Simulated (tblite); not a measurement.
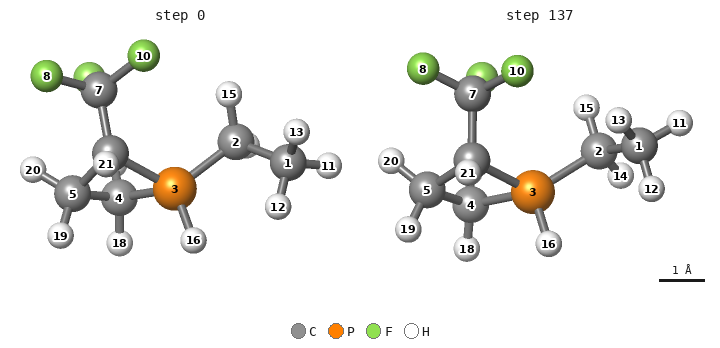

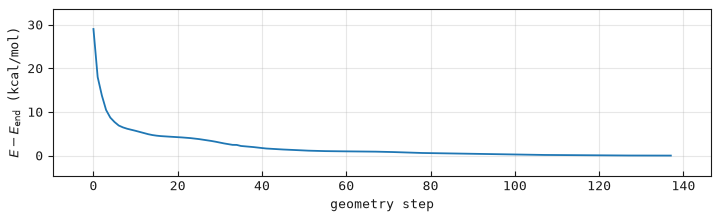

First and last geometry of a relaxation of C₆H₁₁F₃P (charge +1), with the history of the run. The picture is a ball-and-stick view, seen at a tilt.

Computed with GFN2-xTB geometry optimisation, gas phase (tblite 0.8.0). 

### What do the curves and the structures tell?

It converged. The atom that moves furthest after the best rigid fit is an H atom (1.08 Å). By element the largest moves are H 1.08 Å, F 0.81 Å, C 0.45 Å, P 0.26 Å. Near-neighbour distances that change, for instance: C–F 1.401 → 1.319 Å, C–P 1.789 → 1.849 Å, C–F 1.384 → 1.337 Å, C–P 1.787 → 1.828 Å. Bond angles that change, for instance: C–P–H 116.7° → 106.0°, P–C–C 119.1° → 109.7°, P–C–H 109.8° → 118.9°. Among other motions, torsion angles change about C–C by about 45°, C–P by about 40°. Over 137 geometry steps the energy falls by 29.0 kcal/mol.
